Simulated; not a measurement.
# C6O3S3W: geometry relaxation (part 2 of 2)

Continued. System: C6O3S3W (fac-W(CS)3(CO)3), multiplicity 3. Method: UKS PBE-D4/def2-SVP. The geometry: PBE-D4/def2-SVP start.

Geometry of the input (Å):
```
W  -0.0397  -0.0400  -0.0400
C  -0.0370  -0.0305  1.9972
S  -0.0099  0.0036  3.5590
C  -0.0130  -0.0168  -2.1531
O  0.0196  0.0155  -3.3083
C  1.9974  -0.0202  -0.0182
S  3.5585  0.0224  0.0257
C  -2.1531  -0.0271  -0.0271
O  -3.3086  -0.0009  0.0001
C  -0.0320  1.9971  -0.0255
S  0.0027  3.5587  0.0112
C  -0.0107  -2.1532  -0.0241
O  0.0256  -3.3085  0.0031
```

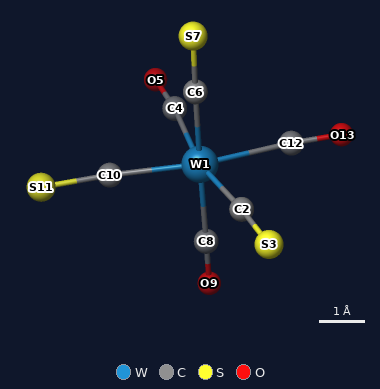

Fig. 1: The geometry at step 4 of the log (ball-and-stick view, seen at a tilt; atoms are numbered from 1 in the order of the input).

**Log, continued**
```
relax step   9: F+E_penalty+E_count = -46648.48718651 eV  Δ(F+E_penalty+E_count) = -3.955e-4 eV  max|allowed force component| = 1.859e-2 eV/Å  Δτ_max = 0.0097 Å  (30 SCF iters, accepted)
Total energy: -46648.48724330 eV, -1714.3002867110 hartree
Atom 0 at    -0.025128     0.076433     0.077733 Å, force     0.000054     0.001302    -0.006078 eV/Å
Atom 1 at    -0.015708    -0.444908     2.049107 Å, force     0.000463    -0.009201     0.002716 eV/Å
Atom 2 at     0.017532    -0.840811     3.574931 Å, force    -0.001780     0.003488    -0.000568 eV/Å
Atom 3 at     0.010372    -0.006314    -2.070011 Å, force    -0.003234     0.003167     0.018592 eV/Å
Atom 4 at     0.052489     0.079039    -3.222052 Å, force    -0.000361    -0.001439    -0.004969 eV/Å
Atom 5 at     2.002685     0.151518     0.145778 Å, force    -0.004146    -0.006875    -0.005938 eV/Å
Atom 6 at     3.557071     0.258368     0.253269 Å, force     0.005558     0.001665     0.001192 eV/Å
Atom 7 at    -2.126236     0.158198     0.175890 Å, force    -0.001235    -0.001484    -0.007817 eV/Å
Atom 8 at    -3.275901     0.238696     0.264385 Å, force    -0.000919     0.000153     0.002204 eV/Å
Atom 9 at    -0.054020     2.046207    -0.449541 Å, force    -0.001057     0.005414    -0.002078 eV/Å
Atom 10 at    -0.062468     3.576077    -0.832521 Å, force     0.001778    -0.006935     0.000952 eV/Å
Atom 11 at    -0.040950    -2.069480    -0.020612 Å, force     0.003887     0.013450     0.003076 eV/Å
Atom 12 at    -0.039737    -3.223022     0.053644 Å, force     0.000992    -0.002703    -0.001283 eV/Å
Dipole moment:     0.115752    -0.070107    -0.060635 e Å
Checks for a lower state left out: stability, starts, cluster_reference, orbital_swaps, neighbouring_geometries, increment
```

**Trajectory as extended XYZ (Å, eV, eV/Å), 8 of the 9 frames kept, from step=1 to step=9**
```
13
Properties=species:S:1:pos:R:3:forces:R:3 step=1 energy=-46648.11119
W    -0.0397   -0.0400   -0.0400    0.0324   0.6523   0.3904
C    -0.0370   -0.0305    1.9972   -0.0735  -0.2966   0.0238
S    -0.0099    0.0036    3.5590    0.0379  -0.0450   0.4181
C    -0.0130   -0.0168   -2.1531    0.3243  -0.1616  -0.2660
O     0.0196    0.0155   -3.3083   -0.0943   0.1259  -0.1878
C     1.9974   -0.0202   -0.0182    0.0117   0.0098  -0.0847
S     3.5585    0.0224    0.0257    0.1648  -0.0415   0.0320
C    -2.1531   -0.0271   -0.0271    0.0442  -0.1430   0.2711
O    -3.3086   -0.0009    0.0001   -0.1404   0.0635  -0.0767
C    -0.0320    1.9971   -0.0255   -0.0924  -0.0535  -0.3783
S     0.0027    3.5587    0.0112   -0.0297   0.5004  -0.0305
C    -0.0107   -2.1532   -0.0241   -0.3059  -0.4846  -0.2707
O     0.0256   -3.3085    0.0031    0.1209  -0.1262   0.1593
13
Properties=species:S:1:pos:R:3:forces:R:3 step=2 energy=-46648.27776
W    -0.0314    0.0017   -0.0126    0.0842   0.4896   0.6196
C    -0.0389   -0.1055    2.0461    0.0038  -0.2492  -0.3995
S    -0.0017   -0.1437    3.6133    0.0078  -0.0472   0.1667
C     0.0600    0.0033   -2.1601   -0.0796  -0.0853  -0.2059
O     0.0732    0.0641   -3.3166    0.0585   0.0755   0.2237
C     2.0144   -0.0075   -0.0132   -0.1675   0.0748   0.0269
S     3.5784   -0.0074    0.0310   -0.0324  -0.0292  -0.0033
C    -2.1522   -0.0248    0.0473    0.1115   0.1845  -0.0596
O    -3.3093    0.0048    0.0537    0.0839  -0.0626   0.0520
C    -0.0647    2.0600   -0.1281   -0.0524  -0.5761  -0.3311
S    -0.0642    3.6287   -0.1578   -0.0153   0.2268  -0.0235
C    -0.0613   -2.1595   -0.0345    0.0371  -0.2532  -0.1559
O    -0.0022   -3.3142    0.0314   -0.0396   0.2517   0.0899
13
Properties=species:S:1:pos:R:3:forces:R:3 step=3 energy=-46648.37970
W    -0.0221    0.0342    0.0332   -0.0085   0.4361   0.3692
C    -0.0319   -0.2132    2.0828    0.0617  -0.1095  -0.4350
S     0.0073   -0.3185    3.6524   -0.0163  -0.0418  -0.0376
C     0.0676    0.0154   -2.1289   -0.1260  -0.0187  -0.1904
O     0.0920    0.1074   -3.2832    0.0586   0.0229   0.2981
C     2.0184    0.0227    0.0169   -0.0739   0.0197   0.1320
S     3.5832   -0.0059    0.0472   -0.1019   0.0110  -0.0269
C    -2.1368    0.0288    0.0799    0.0178   0.0962  -0.0365
O    -3.2943    0.0435    0.0810    0.1298  -0.0214   0.0424
C    -0.0904    2.0774   -0.2524    0.0271  -0.5518  -0.1168
S    -0.1119    3.6502   -0.3459   -0.0125  -0.0359  -0.0242
C    -0.0653   -2.1448   -0.0429    0.1127  -0.1328   0.0411
O    -0.0159   -3.2972    0.0598   -0.0684   0.3261  -0.0155
13
Properties=species:S:1:pos:R:3:forces:R:3 step=4 energy=-46648.44849
W    -0.0216    0.0711    0.0568   -0.0279   0.1152   0.2400
C    -0.0132   -0.3245    2.0719    0.0228   0.0433  -0.1367
S     0.0214   -0.5138    3.6388   -0.0076  -0.0328  -0.2040
C     0.0544    0.0300   -2.1066   -0.0498  -0.0008  -0.0810
O     0.1080    0.1427   -3.2569    0.0140  -0.0088   0.1702
C     2.0114    0.0577    0.0783    0.0562   0.0381  -0.0312
S     3.5753    0.0208    0.1048   -0.0942   0.0196   0.0274
C    -2.1269    0.0753    0.1229   -0.0751   0.0448  -0.1115
O    -3.2838    0.0791    0.1404    0.0886   0.0029   0.0673
C    -0.0971    2.0734   -0.3775    0.0564  -0.1936   0.0780
S    -0.1340    3.6451   -0.5373   -0.0070  -0.1816  -0.0392
C    -0.0565   -2.1033   -0.0281    0.0549  -0.0371   0.0629
O    -0.0374   -3.2536    0.0925   -0.0313   0.1908  -0.0422
13
Properties=species:S:1:pos:R:3:forces:R:3 step=6 energy=-46648.48234
W    -0.0199    0.0846    0.0730   -0.0597  -0.0762   0.0420
C    -0.0078   -0.4231    2.0429    0.0209  -0.0029   0.1747
S     0.0273   -0.7717    3.5827   -0.0077   0.0077  -0.1168
C     0.0278    0.0045   -2.0790    0.0460  -0.0003   0.0404
O     0.0945    0.0998   -3.2287   -0.0231  -0.0054  -0.0277
C     2.0110    0.1375    0.1381    0.0425  -0.0358  -0.0851
S     3.5716    0.1879    0.2161   -0.0775   0.0226   0.0294
C    -2.1237    0.1387    0.1709   -0.1072  -0.0074  -0.0692
O    -3.2774    0.1863    0.2435    0.1288   0.0110   0.0280
C    -0.0713    2.0466   -0.4501    0.0112   0.2105   0.0085
S    -0.1056    3.5946   -0.7653    0.0039  -0.1250  -0.0063
C    -0.0565   -2.0667   -0.0159    0.0267   0.0212  -0.0217
O    -0.0699   -3.2189    0.0716   -0.0049  -0.0200   0.0036
13
Properties=species:S:1:pos:R:3:forces:R:3 step=7 energy=-46648.48543
W    -0.0301    0.0830    0.0797    0.1081  -0.1112  -0.0887
C    -0.0092   -0.4343    2.0463   -0.0318  -0.0212   0.0992
S     0.0296   -0.8212    3.5749    0.0075   0.0043  -0.0158
C     0.0257   -0.0045   -2.0692   -0.0405   0.0103   0.0171
O     0.0819    0.0821   -3.2203    0.0103  -0.0032  -0.0176
C     2.0002    0.1425    0.1392    0.0422   0.0333   0.0222
S     3.5577    0.2289    0.2375   -0.0640  -0.0066  -0.0069
C    -2.1331    0.1538    0.1730   -0.0857   0.0144   0.0204
O    -3.2844    0.2247    0.2607    0.1027  -0.0100  -0.0157
C    -0.0634    2.0454   -0.4480   -0.0264   0.1457  -0.0158
S    -0.0826    3.5814   -0.8114    0.0113  -0.0475   0.0009
C    -0.0411   -2.0643   -0.0187   -0.0604   0.0004  -0.0024
O    -0.0511   -3.2176    0.0564    0.0268  -0.0088   0.0031
13
Properties=species:S:1:pos:R:3:forces:R:3 step=8 energy=-46648.48679
W    -0.0237    0.0774    0.0800   -0.0318  -0.0197  -0.0770
C    -0.0127   -0.4413    2.0497    0.0051  -0.0141   0.0135
S     0.0231   -0.8367    3.5753   -0.0033  -0.0003   0.0182
C     0.0114   -0.0071   -2.0687    0.0202   0.0028   0.0160
O     0.0594    0.0776   -3.2205   -0.0102   0.0003  -0.0060
C     2.0045    0.1527    0.1433    0.0043  -0.0187   0.0223
S     3.5594    0.2555    0.2506   -0.0055   0.0054  -0.0087
C    -2.1254    0.1579    0.1702   -0.0326  -0.0058   0.0457
O    -3.2754    0.2361    0.2604    0.0324   0.0015  -0.0205
C    -0.0571    2.0446   -0.4467    0.0071   0.0471  -0.0108
S    -0.0695    3.5756   -0.8259   -0.0001  -0.0083   0.0010
C    -0.0459   -2.0693   -0.0206    0.0177   0.0113   0.0072
O    -0.0480   -3.2228    0.0531   -0.0034  -0.0014  -0.0009
13
Properties=species:S:1:pos:R:3:forces:R:3 step=9 energy=-46648.48719
W    -0.0251    0.0764    0.0777    0.0001   0.0013  -0.0061
C    -0.0157   -0.4449    2.0491    0.0005  -0.0092   0.0027
S     0.0175   -0.8408    3.5749   -0.0018   0.0035  -0.0006
C     0.0104   -0.0063   -2.0700   -0.0032   0.0032   0.0186
O     0.0525    0.0790   -3.2221   -0.0004  -0.0014  -0.0050
C     2.0027    0.1515    0.1458   -0.0041  -0.0069  -0.0059
S     3.5571    0.2584    0.2533    0.0056   0.0017   0.0012
C    -2.1262    0.1582    0.1759   -0.0012  -0.0015  -0.0078
O    -3.2759    0.2387    0.2644   -0.0009   0.0002   0.0022
C    -0.0540    2.0462   -0.4495   -0.0011   0.0054  -0.0021
S    -0.0625    3.5761   -0.8325    0.0018  -0.0069   0.0010
C    -0.0410   -2.0695   -0.0206    0.0039   0.0135   0.0031
O    -0.0397   -3.2230    0.0536    0.0010  -0.0027  -0.0013
```

**Summary**

```json
{"quantity": "outcome", "value": "converged"}
{"quantity": "total energy", "value": "−46648.4872 eV"}
{"quantity": "mean-field energy", "value": "−46647.7823 eV"}
{"quantity": "dispersion energy", "value": "−0.7049 eV"}
{"quantity": "⟨S²⟩", "value": "2.003"}
{"quantity": "HOMO (either spin)", "value": "−3.82 eV"}
{"quantity": "LUMO (either spin)", "value": "−5.24 eV"}
{"quantity": "largest force (length of the vector) at the end", "value": "0.019 eV/Å"}
{"quantity": "dipole moment", "value": "0.71 D"}
{"quantity": "hardware", "value": "4 threads of Arm Neoverse V2, 23 GiB of memory available, shared host"}
{"quantity": "wall time", "value": "85 s (CPU time 5.4 min)"}
{"quantity": "peak memory", "value": "0.9 GiB"}
```
